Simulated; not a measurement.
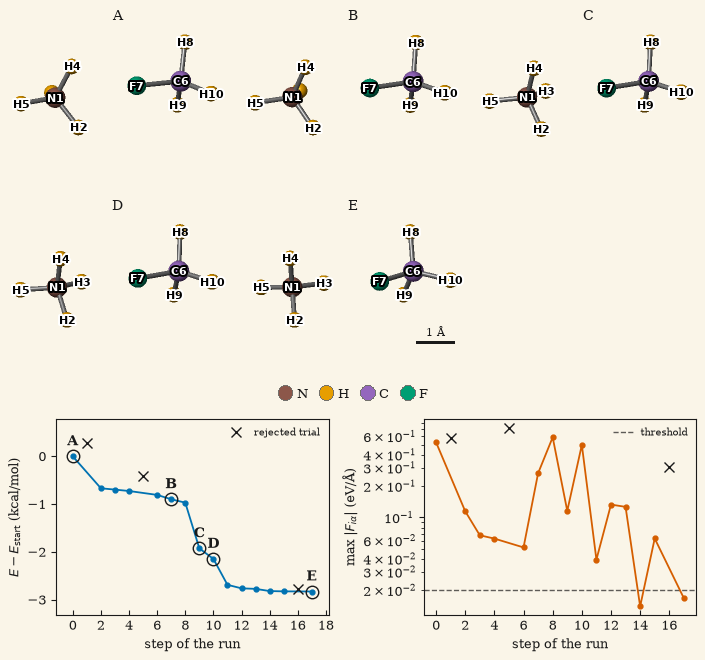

Frames of a relaxation of CH₇FN (charge +1), marked on the history of the run. Style: ball-and-stick. Shown at a tilt.

The run prepares the start of a later molecular dynamics calculation, from a guessed geometry.

Computed with UKS BHLYP/def2-SVP. Set-up: collinear spin; force threshold 0.02 eV/Å; at most 40 steps.

Describe the path.

The atom that moves furthest after the best rigid fit is H3 (1.10 Å). By element the largest moves are H 1.10 Å, F 0.36 Å, C 0.10 Å, N 0.07 Å. Some distances before and after: C6–F7 1.389 → 1.404 Å, N1–H3 1.029 → 1.039 Å, N1–H2 1.028 → 1.021 Å. Over 14 accepted moves (17 points after the start) the energy falls by 2.83 kcal/mol. The largest force component goes from 0.53 to 0.017 eV/Å. The line search rejected the trial steps at points 1, 5, 16 of the run, counted from 0. The forces were under the threshold at step 14 (counted from 0), but the run went on from there. From step 0 to 7: H3 moves most (0.35 Å), energy −0.90 kcal/mol. From step 7 to 9: H3 moves most (0.34 Å), energy −1.03 kcal/mol. From step 9 to 10: H3 moves most (0.19 Å), energy −0.22 kcal/mol. From step 10 to 17: H5 moves most (0.31 Å), energy −0.68 kcal/mol.

```csv
step,"E − E(0), kcal/mol","largest force component, eV/Å",note
0,0.00,0.5261,
1,0.29,0.5838,rejected
2,-0.67,0.1145,
3,-0.70,0.0674,
4,-0.73,0.0626,
5,-0.41,0.7277,rejected
6,-0.81,0.0515,
7,-0.90,0.2660,
8,-0.97,0.5883,
9,-1.93,0.1157,
10,-2.15,0.4973,
11,-2.69,0.0394,
12,-2.76,0.1329,
13,-2.77,0.1264,
14,-2.82,0.0140,
15,-2.82,0.0628,
16,-2.78,0.3061,rejected
17,-2.83,0.0168,
```

Limits of the set-up: the start holds two separate molecules, 2.3 Å apart at their closest, whose relative position is a soft coordinate and is computed without a dispersion correction.

The BHLYP/def2-SVP relaxation behind this (10 atoms in its input) took 57 s (wall time) on 2 threads of Arm Neoverse N1, with a peak memory of 0.19 GiB. The command was `dft run input.yaml --threads 2 --pin off --max-ram 3072MiB --backend cpu --events-out ev --progress --plain --runs-dir out`. The host was shared, and the program was a development build.
